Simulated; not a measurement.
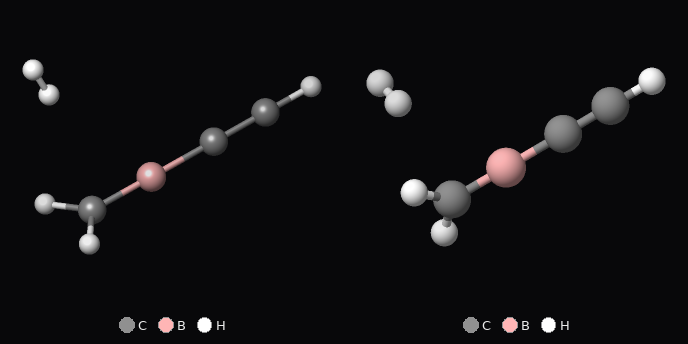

The picture comes from a calculation with the program.

Two views of one molecule.

What does the picture show?

Formula C₃H₅B. Judged by distances it falls into 2 fragments: C3H3B, H2. The point group is Cs. Coordination: 2 C linear; 1 B linear; 1 C trigonal planar.

The PBE0-D4/def2-TZVP run behind this (9 atoms in its input) took 47 s on 2 threads of Arm Neoverse V2. The host was shared with other jobs. The program was a development build.
